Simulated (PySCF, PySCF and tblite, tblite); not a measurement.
# C4H9NO: a path driven as pyramidal inversion, and NMR exchange, part 2 of 3

PySCF and tblite. Atoms count from 0. The steps go on from the part before.

## (9) Shieldings, saddle of leg 1: PBE0/pcSseg-1

What the job is given:

```
{"job": {"kind": "nmr", "xc": "PBE0", "basis": "pcSseg-1", "pop": false}, "charge": 0, "multiplicity": 1}
C      1.857708     0.260794    -0.275951
N      0.478087    -0.010151    -0.079526
C     -0.484439     0.972715     0.312036
C     -1.768300     0.140562     0.275184
O     -1.341421    -1.179552     0.505862
C     -0.123571    -1.308370    -0.166208
H      2.242522     0.952374     0.497936
H      2.102466     0.708941    -1.263718
H      2.441144    -0.671114    -0.190881
H     -0.282415     1.385195     1.324555
H     -0.548581     1.833536    -0.383172
H     -2.253910     0.228671    -0.717996
H     -2.501485     0.415968     1.046342
H      0.481260    -2.088598     0.335082
H     -0.299066    -1.640973    -1.219545
```

Standard output:

```text
coarse grid: 12072 points
cycle   1  E = -287.3108129892  dE =  8.443e-01  |g| = 5.401e-01  |ddm| = 3.313e+00
cycle   2  E = -287.2633823538  dE =  4.743e-02  |g| = 7.577e-01  |ddm| = 1.023e+00
cycle   3  E = -287.3665942956  dE = -1.032e-01  |g| = 6.039e-02  |ddm| = 6.266e-01
cycle   4  E = -287.3671064979  dE = -5.122e-04  |g| = 2.950e-02  |ddm| = 6.149e-02
cycle   5  E = -287.3672979757  dE = -1.915e-04  |g| = 7.373e-03  |ddm| = 3.151e-02
cycle   6  E = -287.3673077664  dE = -9.791e-06  |g| = 2.505e-03  |ddm| = 7.562e-03
final grid: 115384 points
cycle   7  E = -287.4124843538  dE = -1.851e-05  |g| = 1.195e-02  |ddm| = 2.410e-02
cycle   8  E = -287.4124519478  dE =  3.241e-05  |g| = 1.789e-02  |ddm| = 2.142e-02
cycle   9  E = -287.4125119035  dE = -5.996e-05  |g| = 1.063e-03  |ddm| = 1.294e-02
cycle  10  E = -287.4125121561  dE = -2.526e-07  |g| = 1.352e-04  |ddm| = 9.835e-04
cycle  11  E = -287.4125121596  dE = -3.500e-09  |g| = 4.006e-05  |ddm| = 1.504e-04
cycle  12  E = -287.4125121599  dE = -2.608e-10  |g| = 1.878e-05  |ddm| = 4.390e-05
converged SCF energy = -287.4125121599

GIAO shielding tensors (ppm)
atom      isotropic    diamagn.    paramagn.     s11        s22        s33       span
  0 C      152.120     241.624     -89.504    125.761    142.249    188.349     62.588
  1 N      244.330     332.547     -88.217    139.404    290.124    303.461    164.057
  2 C      134.523     244.787    -110.264    115.121    124.364    164.083     48.962
  3 C      113.634     247.755    -134.121     73.217    104.014    163.671     90.454
  4 O      267.075     396.101    -129.026    191.537    270.938    338.750    147.212
  5 C       97.669     241.764    -144.095     67.909     92.403    132.695     64.787
  6 H       28.655      28.536       0.119     23.991     26.212     35.762     11.771
  7 H       28.580      28.134       0.446     23.191     26.247     36.303     13.113
  8 H       28.741      28.682       0.059     24.321     26.422     35.479     11.158
  9 H       28.385      29.984      -1.598     24.150     25.724     35.282     11.132
 10 H       28.626      29.937      -1.311     25.006     26.006     34.867      9.861
 11 H       27.601      29.662      -2.061     22.583     26.572     33.646     11.063
 12 H       27.206      28.487      -1.280     23.426     25.428     32.765      9.339
 13 H       26.899      29.299      -2.400     23.429     25.530     31.737      8.308
 14 H       26.778      29.341      -2.563     21.936     25.506     32.892     10.956
```

Run time: 12 s. Hardware: 1 thread of Arm Neoverse V1, shared host; peak memory 0.74 GiB.

This run: HOMO -5.59 eV, LUMO 1.38 eV; dipole 1.47 D.

## (10) Kinetics and line shapes

What the job is given:

```
{"job": {"smiles": "CN1CCOC1", "charge": 0, "mult": 1, "motion": "inversion", "what": "nitrogen in a ring", "atoms": [1], "drives": [{"terms": [["t", [5, 0, 2, 1], 0.3333333333333333], ["t", [0, 2, 5, 1], 0.3333333333333333], ["t", [2, 5, 0, 1], 0.3333333333333333]], "neg": true, "n": 8}], "study": "path", "level": {"kind": "nmr", "xc": "PBE0", "basis": "pcSseg-1"}, "fields": [270, 800, 900], "first": 4, "seed": 970, "refine": {"xc": "PBE0", "basis": "def2-SVP"}, "kind": "path"}, "charge": 0, "multiplicity": 1}
C      1.693754     0.209130     0.209122
N      0.553396     0.015832    -0.672739
C     -0.539302     0.942399    -0.407508
C     -1.458644     0.194569     0.593947
O     -0.962968    -1.130031     0.630005
C     -0.089610    -1.261258    -0.479452
H      1.444432     0.082957     1.269976
H      2.089240     1.210919     0.050541
H      2.462036    -0.513436    -0.061215
H     -0.170727     1.889031    -0.018040
H     -1.069817     1.124547    -1.345492
H     -2.503238     0.201980     0.261136
H     -1.404418     0.606450     1.605470
H      0.618086    -2.063387    -0.270678
H     -0.666634    -1.501711    -1.386984
```

Standard output:

```text
stationary points (kcal/mol above the start)
  n  kind          group   xTB      DFT    lowest mode
  0  minimum      C1       0.00     0.00      95.2
  1  saddle       C1       6.90     5.29    -283.9
  2  minimum      C1      -0.00     0.00      95.4

GFN2-xTB energies: T/K, barrier G, reaction G (kcal/mol), k forward, k back (1/s)
 150.00     5.35    -0.00   9.87e+04   9.84e+04
 200.00     5.33    -0.00   1.26e+07   1.26e+07
 250.00     5.31    -0.00   2.37e+08   2.36e+08
 298.15     5.31    -0.00   1.58e+09   1.58e+09
 350.00     5.33    -0.00   6.81e+09   6.79e+09
 400.00     5.37    -0.00   1.94e+10   1.93e+10
 500.00     5.49    -0.00   8.29e+10   8.27e+10

PBE0-D3(BJ)/def2-SVP energies: T/K, barrier G, reaction G (kcal/mol), k forward, k back (1/s)
 150.00     2.43    -0.00   1.83e+09   1.83e+09
 200.00     2.40    -0.00   2.01e+10      2e+10
 250.00     2.38    -0.00   8.62e+10    8.6e+10
 298.15     2.38    -0.00   2.22e+11   2.22e+11
 350.00     2.40    -0.00   4.59e+11   4.58e+11
 400.00     2.44    -0.00   7.72e+11    7.7e+11
 500.00     2.56    -0.00   1.58e+12   1.58e+12

PBE0/pcSseg-1 + D3(BJ) energies: T/K, barrier G, reaction G (kcal/mol), k forward, k back (1/s)
 150.00     3.75    -0.00   2.16e+07   2.16e+07
 200.00     3.72    -0.00   7.19e+08   7.18e+08
 250.00     3.71    -0.00   6.01e+09      6e+09
 298.15     3.71    -0.00   2.38e+10   2.37e+10
 350.00     3.73    -0.00   6.86e+10   6.84e+10
 400.00     3.76    -0.00   1.46e+11   1.46e+11
 500.00     3.88    -0.00   4.18e+11   4.16e+11
```

Barriers by level (kcal/mol; entropies in cal/(mol K)). Zero-point and thermal terms come from xTB in every row. ΔG‡ leaves symmetry out; the rate counts equivalent paths (a factor of 2); effective ΔG‡, where given, is the barrier that would give that rate by Eyring's equation alone:

| level | ΔE‡ | with zero-point | ΔH‡ | ΔS‡ | ΔG‡ (298 K) | ΔE of reaction | k at 298 K (1/s) | effective ΔG‡ |
| --- | --- | --- | --- | --- | --- | --- | --- | --- |
| GFN2-xTB | 6.90 | 5.49 | 5.48 | 0.6 | 5.31 | 0.00 | 1.6e+09 | 4.90 |
| PBE0-D3(BJ)/def2-SVP | 3.97 | 2.56 | 2.56 | 0.6 | 2.38 | 0.00 | 2.2e+11 | 1.97 |
| PBE0/pcSseg-1 + D3(BJ) | 5.29 | 3.88 | 3.88 | 0.6 | 3.71 | 0.00 | 2.4e+10 | 3.30 |

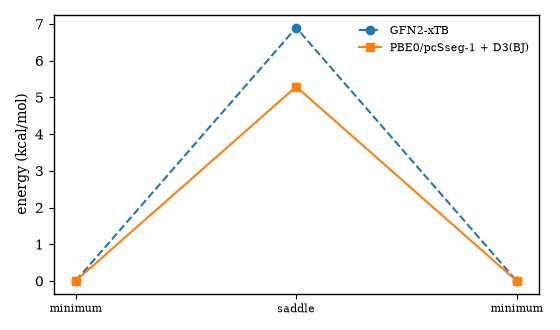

The xTB stationary points, at both levels.

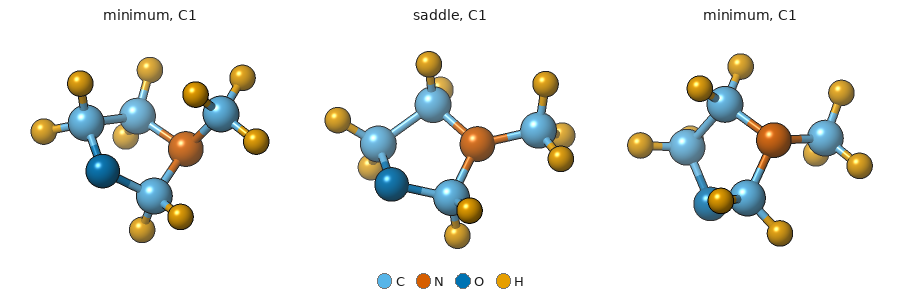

The stationary points in order.

Sites that the driver pairs across this motion, and where their lines would merge (no couplings; faster rotations or exchange between molecules can average them sooner):

| nucleus | sites: shielding (ppm) | proton frequency (MHz) | spread (Hz) | coalescence (K) | lines at 298 K |
| --- | --- | --- | --- | --- | --- |
| 1H | H11: 27.89; H12: 27.56 | 270 | 88 | 81 | 1 |
| 1H | H11: 27.89; H12: 27.56 | 800 | 261 | 85 | 1 |
| 1H | H11: 27.89; H12: 27.56 | 900 | 294 | 85 | 1 |
| 1H | H9: 28.74; H10: 28.42 | 270 | 85 | 81 | 1 |
| 1H | H9: 28.74; H10: 28.42 | 800 | 251 | 85 | 1 |
| 1H | H9: 28.74; H10: 28.42 | 900 | 282 | 85 | 1 |
| 1H | H13: 27.04; H14: 27.22 | 270 | 49 | 80 | 1 |
| 1H | H13: 27.04; H14: 27.22 | 800 | 145 | 83 | 1 |
| 1H | H13: 27.04; H14: 27.22 | 900 | 163 | 83 | 1 |

## (11) Shieldings, start: PBE0/6-31++G**

What the job is given:

```
{"job": {"kind": "nmr", "xc": "PBE0", "basis": "6-31++G**", "pop": false}, "charge": 0, "multiplicity": 1}
C      1.662335     0.208952     0.244000
N      0.557289     0.013889    -0.675865
C     -0.553879     0.923850    -0.442445
C     -1.420018     0.198198     0.615207
O     -0.985659    -1.143244     0.570849
C     -0.089844    -1.257903    -0.522516
H      1.387423     0.096525     1.312718
H      2.087437     1.213291     0.101170
H      2.458313    -0.517033     0.021524
H     -0.202002     1.914046    -0.122026
H     -1.120441     1.055564    -1.378910
H     -2.497436     0.276130     0.382834
H     -1.265944     0.593176     1.634186
H      0.626980    -2.065364    -0.314356
H     -0.648969    -1.502089    -1.448282
```

Standard output:

```text
coarse grid: 12072 points
cycle   1  E = -287.4645358393  dE =  7.705e-01  |g| = 5.269e-01  |ddm| = 3.693e+00
cycle   2  E = -287.4060707566  dE =  5.847e-02  |g| = 7.768e-01  |ddm| = 1.845e+00
cycle   3  E = -287.5220168218  dE = -1.159e-01  |g| = 7.402e-02  |ddm| = 1.267e+00
cycle   4  E = -287.5229508314  dE = -9.340e-04  |g| = 3.121e-02  |ddm| = 1.293e-01
cycle   5  E = -287.5231658926  dE = -2.151e-04  |g| = 9.275e-03  |ddm| = 5.841e-02
cycle   6  E = -287.5231829103  dE = -1.702e-05  |g| = 2.592e-03  |ddm| = 1.615e-02
cycle   7  E = -287.5231843341  dE = -1.424e-06  |g| = 3.384e-04  |ddm| = 3.001e-03
final grid: 115384 points
cycle   8  E = -287.4714224438  dE = -2.704e-05  |g| = 1.079e-02  |ddm| = 6.009e-02
cycle   9  E = -287.4713990808  dE =  2.336e-05  |g| = 1.541e-02  |ddm| = 3.265e-02
cycle  10  E = -287.4714482598  dE = -4.918e-05  |g| = 1.577e-03  |ddm| = 2.050e-02
cycle  11  E = -287.4714487993  dE = -5.395e-07  |g| = 2.119e-04  |ddm| = 2.083e-03
cycle  12  E = -287.4714488084  dE = -9.075e-09  |g| = 3.653e-05  |ddm| = 4.959e-04
cycle  13  E = -287.4714488086  dE = -2.412e-10  |g| = 1.726e-05  |ddm| = 9.379e-05
converged SCF energy = -287.4714488086

GIAO shielding tensors (ppm)
atom      isotropic    diamagn.    paramagn.     s11        s22        s33       span
  0 C      154.427     245.485     -91.058    122.045    144.810    196.425     74.380
  1 N      213.300     317.602    -104.302    176.378    211.309    252.212     75.834
  2 C      142.555     244.778    -102.223    111.020    134.849    181.797     70.777
  3 C      136.288     241.634    -105.346    103.360    118.905    186.598     83.238
  4 O      285.707     386.737    -101.030    190.150    308.068    358.902    168.751
  5 C      110.303     241.937    -131.634     71.549    119.124    140.237     68.688
  6 H       28.738      28.145       0.593     23.957     26.850     35.407     11.450
  7 H       29.195      29.706      -0.511     24.895     26.882     35.809     10.913
  8 H       29.076      29.544      -0.467     24.753     26.421     36.055     11.303
  9 H       28.664      29.502      -0.838     25.032     27.049     33.910      8.878
 10 H       28.417      29.720      -1.303     22.784     26.867     35.600     12.816
 11 H       27.959      28.804      -0.845     23.637     26.072     34.167     10.530
 12 H       27.588      28.510      -0.922     23.927     25.277     33.561      9.635
 13 H       27.070      29.799      -2.728     22.993     25.947     32.271      9.278
 14 H       27.177      29.216      -2.040     21.448     26.048     34.035     12.587
```

Wall time 14 s (1 thread of Arm Neoverse V1, shared host); peak memory 0.75 GiB.

Key values: HOMO -6.70 eV, LUMO -0.06 eV; dipole 1.35 D.

## (12) Single-point energy, saddle of leg 1: PBE0/6-31++G**

What the job is given:

```
{"job": {"kind": "sp", "xc": "PBE0", "basis": "6-31++G**", "pop": false}, "charge": 0, "multiplicity": 1}
C      1.857708     0.260794    -0.275951
N      0.478087    -0.010151    -0.079526
C     -0.484439     0.972715     0.312036
C     -1.768300     0.140562     0.275184
O     -1.341421    -1.179552     0.505862
C     -0.123571    -1.308370    -0.166208
H      2.242522     0.952374     0.497936
H      2.102466     0.708941    -1.263718
H      2.441144    -0.671114    -0.190881
H     -0.282415     1.385195     1.324555
H     -0.548581     1.833536    -0.383172
H     -2.253910     0.228671    -0.717996
H     -2.501485     0.415968     1.046342
H      0.481260    -2.088598     0.335082
H     -0.299066    -1.640973    -1.219545
```

Standard output:

```text
coarse grid: 12072 points
cycle   1  E = -287.4593466692  dE =  8.377e-01  |g| = 5.105e-01  |ddm| = 3.561e+00
cycle   2  E = -287.4047332388  dE =  5.461e-02  |g| = 7.494e-01  |ddm| = 1.520e+00
cycle   3  E = -287.5138746446  dE = -1.091e-01  |g| = 6.094e-02  |ddm| = 9.544e-01
cycle   4  E = -287.5144363659  dE = -5.617e-04  |g| = 3.021e-02  |ddm| = 9.226e-02
cycle   5  E = -287.5146454329  dE = -2.091e-04  |g| = 7.557e-03  |ddm| = 5.097e-02
cycle   6  E = -287.5146561531  dE = -1.072e-05  |g| = 2.714e-03  |ddm| = 1.293e-02
cycle   7  E = -287.5146576722  dE = -1.519e-06  |g| = 2.362e-04  |ddm| = 2.786e-03
final grid: 115384 points
cycle   8  E = -287.4622239489  dE = -2.121e-05  |g| = 1.033e-02  |ddm| = 5.625e-02
cycle   9  E = -287.4622022956  dE =  2.165e-05  |g| = 1.481e-02  |ddm| = 2.681e-02
cycle  10  E = -287.4622471071  dE = -4.481e-05  |g| = 1.433e-03  |ddm| = 1.664e-02
cycle  11  E = -287.4622475595  dE = -4.523e-07  |g| = 1.344e-04  |ddm| = 1.580e-03
cycle  12  E = -287.4622475630  dE = -3.499e-09  |g| = 3.981e-05  |ddm| = 2.480e-04
cycle  13  E = -287.4622475633  dE = -2.851e-10  |g| = 1.851e-05  |ddm| = 1.136e-04
converged SCF energy = -287.4622475633
```

Wall time 6.6 s (1 thread of Arm Neoverse V1, shared host); peak memory 0.58 GiB.

This run: HOMO -5.62 eV, LUMO -0.07 eV; dipole 1.51 D.

(Part 2 of 3 ends here.)
